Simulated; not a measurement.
# Molecular dynamics, with input and output: AlBH$_{3}$F (part 3 of 3)

The same run, continued: AlBH$_{3}$F, SMILES [BH2][AlH][F]; RKS B3LYP/6-31G. It belongs to a series of runs on one base structure; here: dynamics from the last frame of an earlier run.

Geometry of the input (Å):
```
B  -0.8357  0.5901  -0.7995
Al 0.4416  -0.4867  0.7183
F  1.5787  -1.7666  0.3605
H  -1.0726  1.7411  -0.4428
H  -1.2603  -0.0011  -1.8297
H  0.5665  -0.6131  2.3102
```

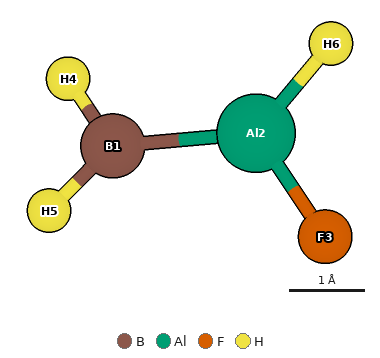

**Figure 1.** The geometry at step 100 of the log (ball-and-stick view, seen at an oblique angle; atoms are numbered from 1 in the order of the input).

Trajectory as extended XYZ, continued
```
6
Properties=species:S:1:pos:R:3:forces:R:3 step=45 time_fs=22.5 energy=-10037.87546 temperature=485.5
B    -0.8071    0.5938   -0.7374    0.2890  -1.8055  -1.6843
Al    0.4349   -0.5273    0.7242   -0.3298   0.8944  -1.0082
F     1.5882   -1.7705    0.3402   -0.4471   0.3614   0.3283
H    -1.3008    1.6110   -0.5705   -0.3631   1.4673   1.0628
H    -1.1189    0.3211   -1.9031    0.4642  -0.4304   0.6778
H     0.3492    0.3151    2.0678    0.3868  -0.4872   0.6236
6
Properties=species:S:1:pos:R:3:forces:R:3 step=50 time_fs=25.0 energy=-10038.03894 temperature=801.2
B    -0.7957    0.5753   -0.7331   -0.4951  -0.0639  -1.3312
Al    0.4361   -0.5291    0.7154   -0.5125   1.2406  -0.4276
F     1.5747   -1.7567    0.3433   -0.0629  -0.0684   0.1696
H    -1.2961    1.6630   -0.4487    0.4172  -0.6106   0.1821
H    -1.0643    0.2674   -1.9181    0.3173   0.0724   1.0795
H     0.3879    0.3032    2.0924    0.3360  -0.5701   0.3276
6
Properties=species:S:1:pos:R:3:forces:R:3 step=55 time_fs=27.5 energy=-10038.06195 temperature=847.7
B    -0.7865    0.5561   -0.7357   -0.4641   0.9812   0.2556
Al    0.4361   -0.5282    0.7057   -0.6548   1.5193   0.1891
F     1.5611   -1.7431    0.3469    0.3334  -0.5157  -0.0194
H    -1.2697    1.6848   -0.3156    0.6547  -1.6051  -0.6624
H    -0.9919    0.2161   -1.8746   -0.0955   0.2133   0.2414
H     0.4466    0.2576    2.1366    0.2263  -0.5930  -0.0043
6
Properties=species:S:1:pos:R:3:forces:R:3 step=60 time_fs=30.0 energy=-10038.07965 temperature=882.9
B    -0.7797    0.5418   -0.7368    0.1338   0.9144   1.8208
Al    0.4347   -0.5239    0.6963   -0.6749   1.5566   0.6699
F     1.5485   -1.7311    0.3504    0.6672  -0.9022  -0.2126
H    -1.2070    1.6175   -0.2196    0.2683  -1.1327  -0.9785
H    -0.9251    0.1758   -1.8196   -0.4662   0.0499  -1.0819
H     0.5185    0.1771    2.1811    0.0718  -0.4859  -0.2177
6
Properties=species:S:1:pos:R:3:forces:R:3 step=65 time_fs=32.5 energy=-10038.06818 temperature=859.6
B    -0.7721    0.5317   -0.7290    0.8901  -1.0339   0.7141
Al    0.4319   -0.5162    0.6884   -0.4805   1.2530   0.9846
F     1.5380   -1.7219    0.3533    0.8635  -1.1485  -0.3948
H    -1.1311    1.4903   -0.1771   -0.6836   0.9123  -0.3124
H    -0.8843    0.1408   -1.8200   -0.4868   0.2780  -0.7269
H     0.5948    0.0680    2.2135   -0.1026  -0.2609  -0.2646
6
Properties=species:S:1:pos:R:3:forces:R:3 step=70 time_fs=35.0 energy=-10037.93143 temperature=598.8
B    -0.7597    0.5159   -0.7178    1.1132  -2.4476  -1.2332
Al    0.4280   -0.5057    0.6827   -0.0875   0.6994   1.1837
F     1.5302   -1.7163    0.3549    0.8935  -1.2160  -0.5557
H    -1.0949    1.4158   -0.1525   -1.2908   2.2802   0.3250
H    -0.8719    0.1232   -1.8600   -0.3575   0.6686   0.4607
H     0.6649   -0.0564    2.2306   -0.2709   0.0154  -0.1805
6
Properties=species:S:1:pos:R:3:forces:R:3 step=75 time_fs=37.5 energy=-10037.99941 temperature=727.6
B    -0.7418    0.4885   -0.7120   -0.0447  -0.0820  -0.5338
Al    0.4239   -0.4937    0.6796    0.3930   0.0794   1.3527
F     1.5252   -1.7145    0.3548    0.7880  -1.1182  -0.6824
H    -1.1278    1.4579   -0.1192   -0.4776   0.2504  -0.8089
H    -0.8810    0.1432   -1.8773   -0.2467   0.5979   0.7174
H     0.7189   -0.1801    2.2372   -0.4121   0.2725  -0.0449
6
Properties=species:S:1:pos:R:3:forces:R:3 step=80 time_fs=40.0 energy=-10037.92000 temperature=576.2
B    -0.7240    0.4604   -0.7092   -1.0619   2.0051   0.4010
Al    0.4207   -0.4815    0.6796    0.8581  -0.5081   1.5108
F     1.5226   -1.7163    0.3525    0.6017  -0.8990  -0.7575
H    -1.1901    1.5194   -0.1298    0.3004  -1.2358  -1.2786
H    -0.9051    0.1972   -1.8563   -0.1894   0.1712   0.0521
H     0.7486   -0.2878    2.2411   -0.5089   0.4666   0.0722
6
Properties=species:S:1:pos:R:3:forces:R:3 step=85 time_fs=42.5 energy=-10037.89433 temperature=527.2
B    -0.7119    0.4428   -0.7045   -1.4875   2.6197   0.4533
Al    0.4194   -0.4704    0.6829    1.2298  -1.0244   1.5816
F     1.5220   -1.7208    0.3479    0.3866  -0.6108  -0.7580
H    -1.2371    1.5139   -0.2124    0.5160  -1.2707  -0.7918
H    -0.9405    0.2614   -1.8324   -0.0948  -0.2928  -0.6192
H     0.7480   -0.3680    2.2489   -0.5500   0.5790   0.1342
6
Properties=species:S:1:pos:R:3:forces:R:3 step=90 time_fs=45.0 energy=-10037.93316 temperature=600.9
B    -0.7078    0.4390   -0.6980   -1.2643   1.5480  -0.9356
Al    0.4208   -0.4616    0.6897    1.4186  -1.3807   1.5054
F     1.5226   -1.7274    0.3408    0.1777  -0.3013  -0.6793
H    -1.2570    1.4394   -0.3394   -0.0464   0.1670   0.3007
H    -0.9803    0.3087   -1.8402    0.2428  -0.6366  -0.3228
H     0.7149   -0.4141    2.2645   -0.5283   0.6037   0.1316
6
Properties=species:S:1:pos:R:3:forces:R:3 step=95 time_fs=47.5 energy=-10037.83554 temperature=416.3
B    -0.7104    0.4434   -0.6966   -0.5388  -0.1355  -2.2261
Al    0.4253   -0.4558    0.6998    1.3625  -1.4875   1.3005
F     1.5237   -1.7348    0.3316   -0.0001  -0.0122  -0.5358
H    -1.2826    1.3781   -0.4493   -0.9758   1.9239   1.1629
H    -1.0054    0.3185   -1.8662    0.5972  -0.8365   0.2334
H     0.6504   -0.4244    2.2877   -0.4451   0.5477   0.0652
6
Properties=species:S:1:pos:R:3:forces:R:3 step=100 time_fs=50.0 energy=-10038.00585 temperature=743.9
B    -0.7168    0.4486   -0.7069   -1.1488   0.8674  -1.8377
Al    0.4329   -0.4532    0.7129    1.0970  -1.3663   1.0331
F     1.5249   -1.7424    0.3207   -0.1259   0.2198  -0.3459
H    -1.3561    1.4139   -0.4963   -0.1550   0.6171   0.8378
H    -0.9964    0.2797   -1.8805    0.6404  -0.7677   0.3608
H     0.5595   -0.4022    2.3145   -0.3077   0.4296  -0.0481
6
Properties=species:S:1:pos:R:3:forces:R:3 step=105 time_fs=52.5 energy=-10038.14937 temperature=1023.6
B    -0.7295    0.4585   -0.7271   -1.6063   1.9246  -0.6553
Al    0.4428   -0.4537    0.7283    0.6578  -1.0523   0.6917
F     1.5257   -1.7493    0.3087   -0.1957   0.3732  -0.1381
H    -1.4387    1.4865   -0.4944    0.8890  -1.0118   0.2030
H    -0.9506    0.1958   -1.8754    0.3784  -0.4974   0.0621
H     0.4503   -0.3546    2.3385   -0.1233   0.2636  -0.1635
6
Properties=species:S:1:pos:R:3:forces:R:3 step=110 time_fs=55.0 energy=-10038.23389 temperature=1188.5
B    -0.7507    0.4785   -0.7510   -1.0501   1.4926   0.2402
Al    0.4543   -0.4566    0.7452    0.1251  -0.6078   0.2770
F     1.5259   -1.7550    0.2962   -0.2182   0.4467   0.0641
H    -1.4729    1.5053   -0.4794    0.9901  -1.2759  -0.2543
H    -0.8824    0.0826   -1.8659    0.0644  -0.1213  -0.1006
H     0.3338   -0.2912    2.3530    0.0887   0.0657  -0.2264
6
Properties=species:S:1:pos:R:3:forces:R:3 step=115 time_fs=57.5 energy=-10038.25062 temperature=1219.4
B    -0.7774    0.5061   -0.7742    0.4353  -0.5547   0.1309
Al    0.4660   -0.4607    0.7628   -0.3797  -0.1291  -0.1530
F     1.5254   -1.7593    0.2840   -0.2109   0.4581   0.2424
H    -1.4526    1.4546   -0.4776    0.0730  -0.1070  -0.2935
H    -0.8100   -0.0368   -1.8595   -0.2092   0.4691   0.2760
H     0.2225   -0.2240    2.3543    0.2916  -0.1364  -0.2028
6
Properties=species:S:1:pos:R:3:forces:R:3 step=120 time_fs=60.0 energy=-10037.98635 temperature=711.3
B    -0.8013    0.5303   -0.7968    2.3176  -3.1050  -0.2574
Al    0.4769   -0.4652    0.7800   -0.7738   0.2959  -0.5405
F     1.5242   -1.7622    0.2725   -0.1917   0.4355   0.3839
H    -1.4315    1.4023   -0.4908   -1.3209   1.7349   0.0866
H    -0.7501   -0.1286   -1.8377   -0.4788   0.9441   0.4288
H     0.1284   -0.1647    2.3440    0.4476  -0.3053  -0.1014
6
Properties=species:S:1:pos:R:3:forces:R:3 step=125 time_fs=62.5 energy=-10037.89638 temperature=534.6
B    -0.8136    0.5390   -0.8200    1.8269  -2.0337   0.8648
Al    0.4861   -0.4691    0.7960   -1.0311   0.5933  -0.8675
F     1.5225   -1.7636    0.2622   -0.1703   0.4065   0.4873
H    -1.4769    1.4369   -0.5036   -0.5607   0.6633  -0.3338
H    -0.7182   -0.1672   -1.7942   -0.6027   0.7798  -0.1946
H     0.0608   -0.1234    2.3277    0.5378  -0.4091   0.0438
6
Properties=species:S:1:pos:R:3:forces:R:3 step=130 time_fs=65.0 energy=-10037.78251 temperature=316.0
B    -0.8159    0.5368   -0.8382    0.5291   0.2269   2.3287
Al    0.4930   -0.4716    0.8101   -1.1740   0.7335  -1.1702
F     1.5201   -1.7638    0.2534   -0.1559   0.3943   0.5543
H    -1.5538    1.5091   -0.5362    0.7728  -1.0571  -0.7818
H    -0.7214   -0.1617   -1.7643   -0.5357   0.1412  -1.1312
H     0.0251   -0.1063    2.3141    0.5637  -0.4388   0.2002
6
Properties=species:S:1:pos:R:3:forces:R:3 step=135 time_fs=67.5 energy=-10037.79693 temperature=344.0
B    -0.8149    0.5349   -0.8443    0.1789   0.4510   1.9998
Al    0.4973   -0.4725    0.8215   -1.2311   0.7243  -1.4494
F     1.5173   -1.7628    0.2464   -0.1535   0.4090   0.5869
H    -1.5898    1.5256   -0.6122    1.0717  -1.3029  -0.5702
H    -0.7565   -0.1443   -1.7958   -0.4069   0.1267  -0.8873
H     0.0228   -0.1151    2.3124    0.5409  -0.4081   0.3202
6
Properties=species:S:1:pos:R:3:forces:R:3 step=140 time_fs=70.0 energy=-10037.95417 temperature=646.3
B    -0.8125    0.5348   -0.8399    0.6824  -1.0586   0.3262
Al    0.4989   -0.4719    0.8298   -1.2361   0.6142  -1.6129
F     1.5140   -1.7604    0.2413   -0.1582   0.4412   0.5830
H    -1.5665    1.4706   -0.7204    0.3361  -0.1688   0.0300
H    -0.8150   -0.1172   -1.8753   -0.1208   0.5146   0.3428
H     0.0529   -0.1481    2.3293    0.4966  -0.3425   0.3309
6
Properties=species:S:1:pos:R:3:forces:R:3 step=145 time_fs=72.5 energy=-10037.91536 temperature=574.2
B    -0.8061    0.5287   -0.8333    1.4351  -2.4734  -0.6983
Al    0.4977   -0.4698    0.8344   -1.2057   0.4556  -1.5521
F     1.5102   -1.7566    0.2380   -0.1584   0.4679   0.5368
H    -1.5261    1.4092   -0.8274   -0.8129   1.4855   0.5523
H    -0.8802   -0.0624   -1.9376    0.2970   0.3201   0.9863
H     0.1126   -0.2016    2.3651    0.4449  -0.2557   0.1750
6
Properties=species:S:1:pos:R:3:forces:R:3 step=150 time_fs=75.0 energy=-10037.94866 temperature=638.0
B    -0.7926    0.5102   -0.8302    0.4820  -1.1100  -0.6086
Al    0.4938   -0.4668    0.8357   -1.0994   0.2519  -1.2637
F     1.5059   -1.7514    0.2364   -0.1439   0.4667   0.4478
H    -1.5240    1.4237   -0.9023   -0.1800   0.8842   0.8961
H    -0.9283    0.0091   -1.9458    0.5794  -0.3556   0.6365
H     0.1988   -0.2702    2.4109    0.3619  -0.1371  -0.1081
```

Key numbers

| quantity | value |
| --- | --- |
| outcome | finished |
| mean temperature over the second half | 673 K |
| trajectory | 150 steps, 75 fs |
| ensemble | nvt_nose_hoover |
| temperature in the input | 700.0 K |
| time step | 0.5 fs |
| potential energy (last step) | −10037.9489 eV |
| mean-field energy (last step) | −10037.9489 eV |
| largest force (length of the vector) (last step) | 1.694 eV/Å |
| wall time | 2.4 min |
| peak memory | 0.11 GiB |

Remarks

So short a trajectory is not equilibrated.

Hardware: one thread of Intel Xeon at 2.6 GHz (Ice Lake). The host was shared, and the program was a development build.
